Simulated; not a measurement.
# 5-layer 1T-MgF2 (AA) in a perpendicular field, part 3 of 4

Aim: how the 5-layer 1T-MgF2 (AA) screens a field along its normal, and what the field does to its bands. A positive field points along +c.

Plane-wave DFT, LDA, built-in PAW.

So far, gap on the k-mesh (eV): step 2 (relaxation) 6.96; step 3 (atoms held, field 0, start network) 6.96; step 4 (single point, field 0.05 V/Å) 6.82; step 5 (single point, field -0.05 V/Å) 6.82; step 8 (atoms held, field 0.3 V/Å) 4.90.

### 9. Response, atoms held

This step: plane-wave DFT, LDA, built-in PAW; response to a field along the normal, atoms held.

The dipoles give the slope, and the difference of two potentials shows where the field is screened.

Numbers from this step:

```yaml
equivalent_conductor_thickness_p_eps_0ae: 10.12 Å
distance_between_the_outer_atoms: 18.73 Å
```

Dipole of the cell against applied field:

```tsv
applied field (V/Å)	dipole of the cell (e·Å)
-0.050	-0.0222
0.000	0
0.050	0.0222
0.100	0.0444
0.200	0.0889
0.300	0.133
```

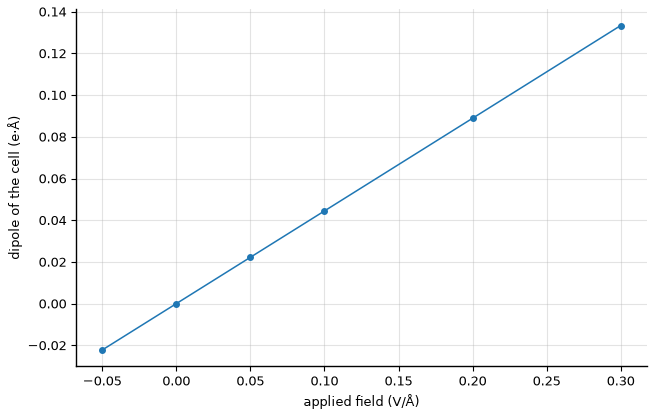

Dipole of the cell, plotted against applied field.

The local field over applied field oscillates, so the rows of the table below give means over windows of 4.26 Å about each position, cut where the curve ends. Its maxima inside the range that stand out by 2 % of the span (Å: value): 12.0: 0.586, 16.3: 0.587, 20.4: 0.587, 24.7: 0.586. Its minima: 10.0: 0.434, 14.1: 0.435, 18.4: 0.435, 22.6: 0.435, 26.7: 0.434.

Local field over the applied field, running mean. From the potentials at -0.05 and 0.05 V/Å; running mean over 2.5 Å. Table of local field over applied field by z; means over each step:

```tsv
z (Å)	local field over applied field
6.24	0.934
10.50	0.529
14.76	0.523
19.02	0.523
23.28	0.523
27.54	0.599
31.80	0.990
```

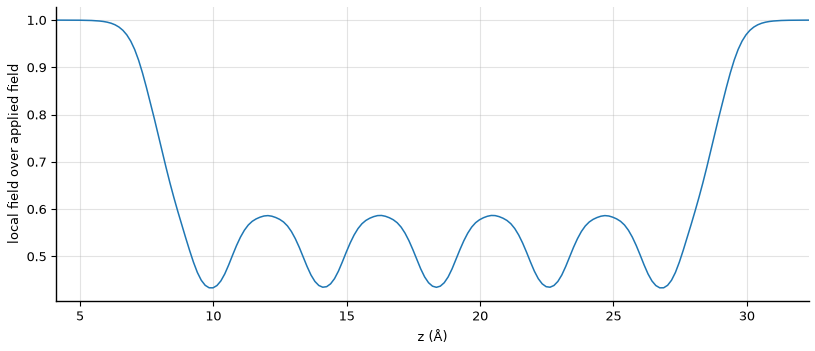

Local field over applied field, plotted against z.

The induced electron density oscillates, so the rows of the table below give means over windows of 2 Å about each position, cut where the curve ends. Its first 14 maxima inside the range that stand out by 2 % of the span (Å: e/Å³ per V/Å): 8.4: 0.00329, 9.1: 9.8e-4, 10.3: 0.00114, 11.0: -3.8e-4, 12.6: 0.00287, 13.4: 9.6e-4, 14.5: 0.00111, 15.1: -2.8e-4, 16.9: 0.00284, 17.6: 8.7e-4, 18.7: 0.00106, 19.4: -2.3e-4, 21.0: 0.00280, 21.7: 8.7e-4. Its first 14 minima: 9.0: 4.2e-4, 9.5: -0.00119, 10.7: -9.5e-4, 11.5: -0.00286, 13.1: 2.7e-4, 13.8: -0.00112, 15.0: -8.7e-4, 15.7: -0.00280, 17.3: 2.3e-4, 18.1: -0.00106, 19.1: -8.7e-4, 19.8: -0.00284, 21.6: 2.8e-4, 22.2: -0.00111.

Electrons, planar mean, per unit field. The induced electron density by z; means over each step:

```tsv
z (Å)	induced electron density (e/Å³ per V/Å)
6	4.0e-5
8	0.00154
10	-5.0e-5
12	-2.4e-5
14	7.9e-5
16	-2.5e-4
18	3.2e-4
20	-6.1e-4
22	5.6e-4
24	-8.2e-4
26	7.2e-4
28	-0.00123
30	-2.8e-4
32	-1.3e-6
```

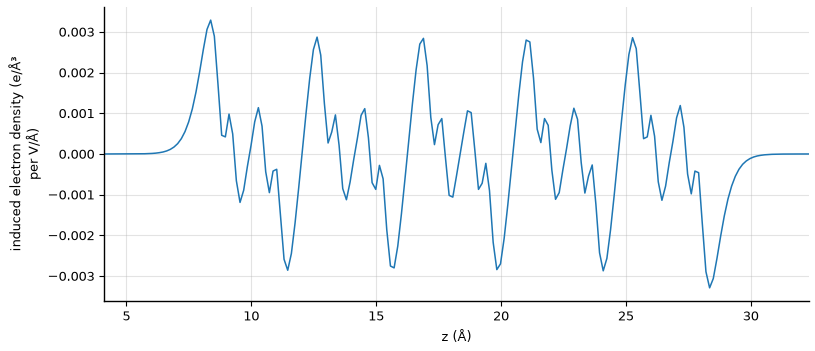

Induced electron density, plotted against z.

The smaller of the gaps on the path and on the k-mesh, counted as 0 under 0.03 eV; in a wide-gap layer a fall can come from a state in the tilted vacuum. The gap by applied field:

```tsv
applied field (V/Å)	gap (eV)
-0.050	6.82
0.000	6.96
0.050	6.82
0.100	6.52
0.200	5.75
0.300	4.89
```

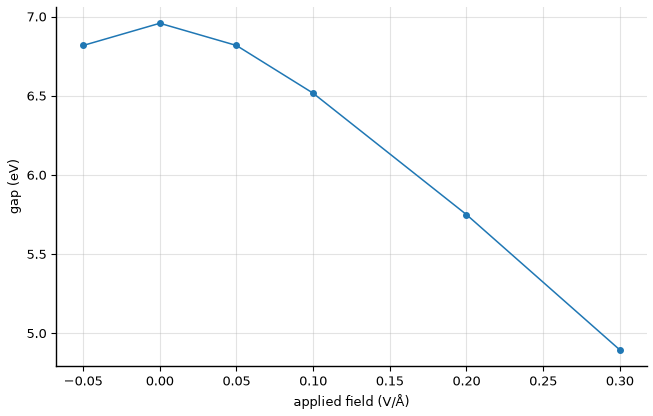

Gap, plotted against applied field.

By hand: between -0.05 and 0.05 V/Å the dipole changes by 0.04445 e·Å, a slope of 0.4445 e·Å²/V. A perfect conductor of thickness t has p = ε₀AEt, so t = 180.95 × 0.4445 / 7.945 = 10.12 Å (e/ε₀ = 180.95 V·Å, A in Å²).

The induced dipole is that of a conductor 10.12 Å thick.

### 10. Field on, atoms free, field 0.1 V/Å

This step: plane-wave DFT, LDA, built-in PAW.

Now the atoms may follow the field. A weak field makes forces of meV/Å to tens of meV/Å, so the force tolerance is set well below the usual one.

File input.yaml:

```yaml
crystal:
  lattice:
    - [3.0287851106, 0.0, 0.0]
    - [-1.5143925553, 2.6230048484, 0.0]
    - [0.0, 0.0, 36.7250244442]
  atoms:
    - { symbol: F, position: [0.6666666667, 0.3333333333, 0.2450645067] }
    - { symbol: Mg, position: [0.0, 0.0, 0.2701622254] }
    - { symbol: F, position: [0.3333333333, 0.6666666667, 0.2952745188] }
    - { symbol: F, position: [0.6666666667, 0.3333333333, 0.3599280275] }
    - { symbol: Mg, position: [0.0, 0.0, 0.3850425014] }
    - { symbol: F, position: [0.3333333333, 0.6666666667, 0.4101566262] }
    - { symbol: F, position: [0.6666666667, 0.3333333333, 0.4748860956] }
    - { symbol: Mg, position: [0.0, 0.0, 0.5] }
    - { symbol: F, position: [0.3333333333, 0.6666666667, 0.5251139044] }
    - { symbol: F, position: [0.6666666667, 0.3333333333, 0.5898433738] }
    - { symbol: Mg, position: [0.0, 0.0, 0.6149574986] }
    - { symbol: F, position: [0.3333333333, 0.6666666667, 0.6400719725] }
    - { symbol: F, position: [0.6666666667, 0.3333333333, 0.7047254812] }
    - { symbol: Mg, position: [0.0, 0.0, 0.7298377746] }
    - { symbol: F, position: [0.3333333333, 0.6666666667, 0.7549354933] }
kpoints:
  mp_grid: { grid: [12, 12, 1] }
hamiltonian:
  xc: lda
scf:
  occupations: { method: fermi_dirac, width: 0.05 }
  convergence: { dr2_threshold: 1.0e-10 }
efield:
  axis: 3
  dipole_correction: true
  ramp_position: 0.9529
  ramp_width: 0.0942
  amplitude: 0.1
relax:
  f_tol: 0.001
  max_steps: 60
output:
  write_potential: true
  write_density: true
  volumetric_format: npy
```

On the command line:

```
> dft run input.yaml --threads 4 --pin off --max-ram 12288MiB --backend cpu --events-out ev --progress --plain --runs-dir out
```

Numbers of over 12 decimals in the logs are rounded to 6 here.

What it wrote:

```text
[...]
Crystal: 15 atoms, lattice volume = 291.763 Å³
Basis set: ecut = 420 eV, 5607 PW (Γ)
Bands: 75, of which v1, the nominal top of the filled ones, is band 60 counted from 1 (59 counted from 0)
Symmetry: 6 space group operations
k-points: 19 of 144 (time reversal used)
[...]
SCF iter   1: F=—  HF=-17475.440879 eV  |F-HF|=—  |Δ(HF+E_count)|=         —  Δρ=8.13e-2  dr2=1.72e1  ethr=3.10e-3  p=0.090 e·Å  D=5.55e-2 V/Å  ΔV_dip=-2.04 eV  dr2_dipole=2.34e-3  V_vac-E_F(+/−)=9.47/8.25 eV  ⟨swp⟩=9.1  Hψ=6766  notcnv=0  defer=10
[...]
SCF iter  11: F=-17469.687304 eV  HF=-17469.687304 eV  |F-HF|=1.67e-10  |Δ(HF+E_count)|=  1.02e-10  Δρ=2.34e-7  dr2=7.90e-11  ethr=1.00e-12  p=0.044 e·Å  D=2.76e-2 V/Å  ΔV_dip=-1.01 eV  dr2_dipole=8.29e-16  V_vac-E_F(+/−)=7.34/5.09 eV  ⟨swp⟩=8.1  Hψ=8134  notcnv=0
SCF 1 converged in 11 iterations: F = -17469.687304 eV  dr2 = 7.90e-11
[...]
relax step   1: F+E_penalty+E_count = -17469.68730387 eV  Δ(F+E_penalty+E_count) = +0.000e0 eV  max|allowed force component| = 8.603e-2 eV/Å  Δτ_max = 0.0000 Å  (11 SCF iters, accepted)
[...]
SCF iter   8: F=-17469.688014 eV  HF=-17469.688014 eV  |F-HF|=6.18e-11  |Δ(HF+E_count)|=  1.09e-10  Δρ=7.09e-8  dr2=8.62e-12  ethr=1.00e-12  p=0.053 e·Å  D=3.31e-2 V/Å  ΔV_dip=-1.22 eV  dr2_dipole=1.05e-15  V_vac-E_F(+/−)=7.24/5.20 eV  ⟨swp⟩=8.0  Hψ=7583  notcnv=0
SCF 2 converged in 8 iterations: F = -17469.688014 eV  dr2 = 8.62e-12
[...]
relax step   2: F+E_penalty+E_count = -17469.68801353 eV  Δ(F+E_penalty+E_count) = -7.097e-4 eV  max|allowed force component| = 5.045e-2 eV/Å  Δτ_max = 0.0027 Å  (8 SCF iters, accepted)
SCF iter   1: F=—  HF=-17469.688630 eV  |F-HF|=—  |Δ(HF+E_count)|=         —  Δρ=1.59e-4  dr2=2.20e-4  ethr=1.75e-6  p=0.053 e·Å  D=3.31e-2 V/Å  ΔV_dip=-1.22 eV  dr2_dipole=2.02e-4  V_vac-E_F(+/−)=7.24/5.20 eV  ⟨swp⟩=2.2  Hψ=2535  notcnv=0  defer=168
[...]
SCF iter   8: F=-17469.688383 eV  HF=-17469.688383 eV  |F-HF|=7.28e-11  |Δ(HF+E_count)|=  9.46e-11  Δρ=9.68e-8  dr2=1.54e-11  ethr=1.00e-12  p=0.066 e·Å  D=4.10e-2 V/Å  ΔV_dip=-1.50 eV  dr2_dipole=7.72e-14  V_vac-E_F(+/−)=7.11/5.35 eV  ⟨swp⟩=8.0  Hψ=7650  notcnv=0
SCF 3 converged in 8 iterations: F = -17469.688383 eV  dr2 = 1.54e-11
relax step   3: F+E_penalty+E_count = -17469.68838303 eV  Δ(F+E_penalty+E_count) = -3.695e-4 eV  max|allowed force component| = 3.153e-4 eV/Å  Δτ_max = 0.0035 Å  (8 SCF iters, accepted)
[...]
the band table was solved once a step of the walk had ended and its energy, with any forces and stress, was formed, with the checks that follow a solve (8276 applications of the Hamiltonian). They found nothing against the state; the energy, forces and stress were not computed again (output.eigenvalues in the input reference)
[...]
SCF converged after 8 iterations
Free energy (F): -17469.688383 eV
[...]
Internal energy: -17469.688383 eV  (E = F + TS)
E sigma→0 (E₀):  -17469.688383 eV
Fermi energy:    0.286542 eV
Dipole field:    D = 0.040952 V/Å  (p = 0.066031 e·Å, saw-weighted, corrected)
Work function:   not extracted (applied field tilts the vacuum); planar V_es + V_field profile in the machine report
[...]
--- Forces (eV/Å), atoms counted from 1 ---
  atom   1  F     -0.00000000    -0.00000000     0.00013790
  atom   2  Mg     0.00000000    -0.00000000    -0.00017418
  atom   3  F      0.00000000     0.00000000    -0.00024150
  atom   4  F      0.00000000    -0.00000000     0.00027144
  atom   5  Mg     0.00000000    -0.00000000     0.00009189
  atom   6  F      0.00000000     0.00000000     0.00006499
  atom   7  F      0.00000000    -0.00000000    -0.00012604
  atom   8  Mg     0.00000000     0.00000000    -0.00007495
  atom   9  F     -0.00000000     0.00000000     0.00020233
  atom  10  F      0.00000000    -0.00000000     0.00001070
  atom  11  Mg     0.00000000    -0.00000000    -0.00023210
  atom  12  F      0.00000000     0.00000000    -0.00019430
  atom  13  F      0.00000000    -0.00000000     0.00031730
  atom  14  Mg     0.00000000    -0.00000000     0.00003226
  atom  15  F      0.00000000     0.00000000    -0.00005550
  max |Σ_I F_I| component: 3.02e-5 eV/Å
--- Band table (eV; the first three rows and the last of 19) ---
  k-point 0: bands = [... 56 lower, -3.7261, -3.7261, -3.5152, -3.2392, 3.5960, 3.9284, 4.3199, 4.8219, ... 11 higher]
  k-point 1: bands = [... 56 lower, -3.7411, -3.6639, -3.4498, -3.2131, 3.8666, 4.1874, 4.5576, 5.0339, ... 11 higher]
  k-point 2: bands = [... 56 lower, -3.7095, -3.5428, -3.3852, -3.1952, 4.5868, 4.8816, 5.2025, 5.6150, ... 11 higher]
  k-point 18: bands = [... 56 lower, -3.7267, -3.7109, -3.5371, -3.5198, 9.3434, 9.5410, 9.7201, 9.9365, ... 11 higher]
--- Relaxed structure (3 steps of the walk, 3 accepted, 0 SCFs on fresh bases) ---
  F+E_penalty+E_count = -17469.68838303 eV   max|allowed force component| = 3.153e-4 eV/Å
  atoms:
    - { symbol: F, position: [0.666667, 0.333333, 0.244957] }
    - { symbol: Mg, position: [0, 0, 0.270192] }
    - { symbol: F, position: [0.333333, 0.666667, 0.295169] }
    - { symbol: F, position: [0.666667, 0.333333, 0.359840] }
    - { symbol: Mg, position: [0, 0, 0.385092] }
    - { symbol: F, position: [0.333333, 0.666667, 0.410071] }
    - { symbol: F, position: [0.666667, 0.333333, 0.474839] }
    - { symbol: Mg, position: [1.4089523450205716e-19, 0, 0.500091] }
    - { symbol: F, position: [0.333333, 0.666667, 0.525069] }
    - { symbol: F, position: [0.666667, 0.333333, 0.589838] }
    - { symbol: Mg, position: [2.0609866834126741e-19, 0, 0.615090] }
    - { symbol: F, position: [0.333333, 0.666667, 0.640069] }
    - { symbol: F, position: [0.666667, 0.333333, 0.704741] }
    - { symbol: Mg, position: [2.3796593713765383e-19, 0, 0.729991] }
    - { symbol: F, position: [0.333333, 0.666667, 0.754954] }
```

The job ended after 32 s (4 threads of Arm Neoverse V1, shared host; peak memory 0.83 GiB).

The steps of the relaxation:

```tsv
step	energy less that of the first step (eV)	largest force component (eV/Å)
1	0.0000	0.0860
2	-0.0007	0.0504
3	-0.0011	0.0003
```

The run keeps the 6 symmetry operations that it works with, so distortions that break them were not tested.

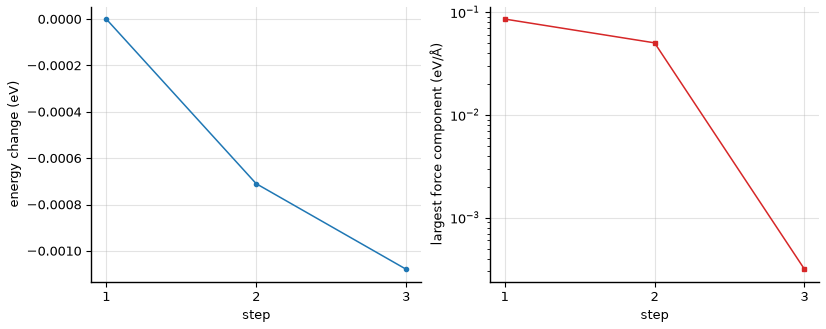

Energy and largest force along the relaxation.

The relaxed structure:

```cif
data_structure
_symmetry_space_group_name_H-M 'P 1'
_symmetry_Int_Tables_number 1
_cell_length_a 3.0288
_cell_length_b 3.0288
_cell_length_c 36.7250
_cell_angle_alpha 90.000
_cell_angle_beta 90.000
_cell_angle_gamma 120.000
_cell_volume 291.76
loop_
_atom_site_label
_atom_site_type_symbol
_atom_site_fract_x
_atom_site_fract_y
_atom_site_fract_z
_atom_site_occupancy
F1 F 0.66667 0.33333 0.24496 1
Mg2 Mg 0.00000 0.00000 0.27019 1
F3 F 0.33333 0.66667 0.29517 1
F4 F 0.66667 0.33333 0.35984 1
Mg5 Mg 0.00000 0.00000 0.38509 1
F6 F 0.33333 0.66667 0.41007 1
F7 F 0.66667 0.33333 0.47484 1
Mg8 Mg 0.00000 0.00000 0.50009 1
F9 F 0.33333 0.66667 0.52507 1
F10 F 0.66667 0.33333 0.58984 1
Mg11 Mg 0.00000 0.00000 0.61509 1
F12 F 0.33333 0.66667 0.64007 1
F13 F 0.66667 0.33333 0.70474 1
Mg14 Mg 0.00000 0.00000 0.72999 1
F15 F 0.33333 0.66667 0.75495 1
```

This step gave:

```
gap on the k-mesh       : 6.790 eV
dipole along the normal : 0.06603 e·Å
```

The relaxation took 3 steps and lowered the energy by 0.0011 eV; the largest force on the free atoms ends at 3.2e-4 eV/Å.

The dipole is 0.0660 e·Å, and the gap on the mesh 6.790 eV.

### 11. Field on, atoms free, field -0.1 V/Å

The opposite sign, again from the field-free geometry; the difference of the two cancels what relaxes without a field.

Changes to input.yaml since step 10:

```diff
@@ -33,3 +33,3 @@
   ramp_width: 0.0942
-  amplitude: 0.1
+  amplitude: -0.1
 relax:
```

What it wrote:

```text
[...]
Crystal: 15 atoms, lattice volume = 291.763 Å³
Basis set: ecut = 420 eV, 5607 PW (Γ)
Bands: 75, of which v1, the nominal top of the filled ones, is band 60 counted from 1 (59 counted from 0)
Symmetry: 6 space group operations
k-points: 19 of 144 (time reversal used)
[...]
- { symbol: Mg, position: [-1.4091879307530845e-19, 0, 0.499909] }
    - { symbol: F, position: [0.333333, 0.666667, 0.525161] }
    - { symbol: F, position: [0.666667, 0.333333, 0.589929] }
    - { symbol: Mg, position: [0, 0, 0.614908] }
    - { symbol: F, position: [0.333333, 0.666667, 0.640160] }
    - { symbol: F, position: [0.666667, 0.333333, 0.704831] }
    - { symbol: Mg, position: [0, 0, 0.729808] }
    - { symbol: F, position: [0.333333, 0.666667, 0.755043] }
[key lines of the parts left out:]
SCF converged after 8 iterations
Free energy (F): -17469.688383 eV
Fermi energy:    0.286542 eV
Dipole field:    D = -0.040952 V/Å  (p = -0.066031 e·Å, saw-weighted, corrected)
```

Run time: 33 s. Hardware: 4 threads; peak memory 0.83 GiB; 2.1 min of CPU time.

Relaxation path:

```tsv
step	energy less that of the first step (eV)	largest force component (eV/Å)
1	0.0000	0.0860
2	-0.0007	0.0504
3	-0.0011	0.0003
```

The run keeps the 6 symmetry operations that it works with, so distortions that break them were not tested.

The relaxed structure:

```xyz
15
Lattice="3.0288 0.0000 0.0000 -1.5144 2.6230 0.0000 0.0000 0.0000 36.7250" Properties=species:S:1:pos:R:3
F     1.5144    0.8743    8.9993
Mg    0.0000    0.0000    9.9161
F     0.0000    1.7487   10.8434
F     1.5144    0.8743   13.2185
Mg    0.0000    0.0000   14.1358
F     0.0000    1.7487   15.0632
F     1.5144    0.8743   17.4419
Mg    0.0000    0.0000   18.3592
F     0.0000    1.7487   19.2866
F     1.5144    0.8743   21.6652
Mg    0.0000    0.0000   22.5825
F     0.0000    1.7487   23.5099
F     1.5144    0.8743   25.8849
Mg    0.0000    0.0000   26.8022
F     0.0000    1.7487   27.7290
```

This step gave:

```yaml
dipole_along_the_normal: -0.06603 e·Å
```

The relaxation took 3 steps and lowered the energy by 0.0011 eV; the largest force on the free atoms ends at 3.2e-4 eV/Å.

The dipole is -0.0660 e·Å, and the gap on the mesh 6.790 eV.

### 12. Response, atoms relaxed

This step: plane-wave DFT, LDA, built-in PAW; response to a field along the normal, atoms relaxed.

The same analysis on the two relaxed runs holds the ionic part too; their mesh is coarser, so small differences from the held value can come from that.

This step gave:

```
equivalent conductor thickness p/(ε₀AE) : 15.04 Å
```

Table of dipole of the cell by applied field:

```tsv
applied field (V/Å)	dipole of the cell (e·Å)
-0.1000	-0.0660
0.1000	0.0660
```

The local field over applied field oscillates, so the rows of the table below give means over windows of 2.5 Å about each position, cut where the curve ends. Its first 14 maxima inside the range that stand out by 2 % of the span (Å: value): 8.1: 0.921, 10.0: 0.176, 11.8: 0.741, 12.3: 0.745, 14.1: 0.183, 15.9: 0.740, 16.6: 0.744, 18.4: 0.186, 20.1: 0.744, 20.9: 0.740, 22.6: 0.183, 24.4: 0.745, 25.0: 0.741, 26.7: 0.176. Its first 14 minima: 7.5: 0.806, 9.1: -0.107, 10.7: -0.119, 12.0: 0.700, 13.4: -0.123, 14.8: -0.114, 16.3: 0.700, 17.6: -0.121, 19.1: -0.121, 20.4: 0.700, 21.9: -0.114, 23.4: -0.123, 24.7: 0.700, 26.0: -0.119.

Local field over the applied field, running mean. From the potentials at -0.1 and 0.1 V/Å; running mean over 2.5 Å. The local field over applied field by z; means over each step:

```tsv
z (Å)	local field over applied field
5.0	0.999
7.5	0.842
10.0	0.0575
12.5	0.430
15.0	0.264
17.5	0.266
20.0	0.430
22.5	0.0539
25.0	0.452
27.5	0.265
30.0	0.926
```

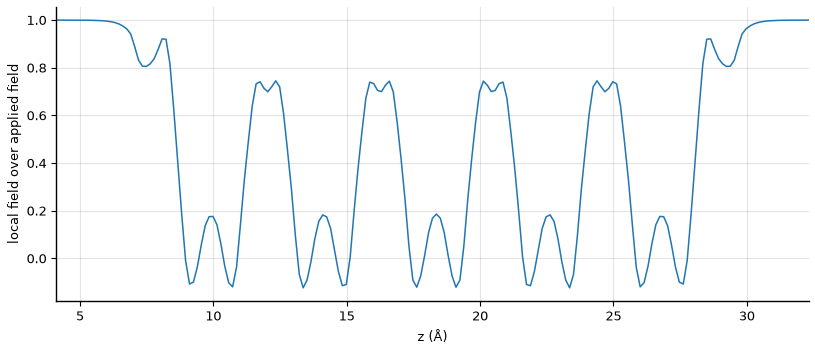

Local field over applied field against z.

The induced electron density oscillates, so the rows of the table below give means over windows of 2 Å about each position, cut where the curve ends. Its maxima inside the range that stand out by 2 % of the span (Å: e/Å³ per V/Å): 8.7: 0.0345, 10.1: 0.137, 12.9: 0.0350, 14.4: 0.143, 17.2: 0.0339, 18.7: 0.142, 21.3: 0.0345, 22.9: 0.138, 25.6: 0.0349, 27.0: 0.138. Its minima: 9.7: -0.138, 11.2: -0.0349, 13.8: -0.138, 15.4: -0.0345, 18.1: -0.142, 19.5: -0.0339, 22.3: -0.143, 23.8: -0.0350, 26.6: -0.137, 28.1: -0.0345.

Electrons, planar mean, per unit field. Induced electron density against z; means over each step:

```tsv
z (Å)	induced electron density (e/Å³ per V/Å)
6	4.1e-5
8	0.00946
10	-6.7e-4
12	-7.2e-4
14	0.00146
16	-0.00484
18	9.5e-4
20	-0.00344
22	-0.00608
24	0.00507
26	-0.0187
28	0.0178
30	-3.4e-4
32	-1.3e-6
```

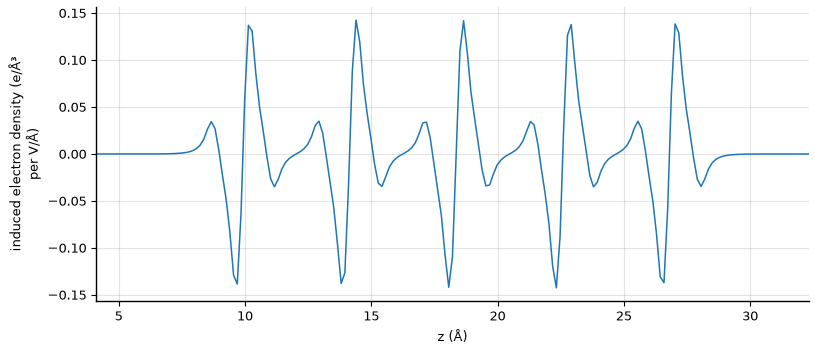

Induced electron density against z.

The induced dipole is that of a conductor 15.04 Å thick.

[end of part 3 of 4]

[Logs are printed without paths, hosts, clocks, repeated set-up lines and the standing remarks that a program may print on its own settings, such as how far it seeks lower states.]

[Hosts, paths, dates, database ids (printed as entryN), source tags and the programs' standing remarks are cut or masked in the printed files.]

[Maps of the electrostatic potential energy from the program leave out the sawtooth potential of an applied field or a dipole correction, so their vacuum need not be flat; planar profiles and work functions include it.]
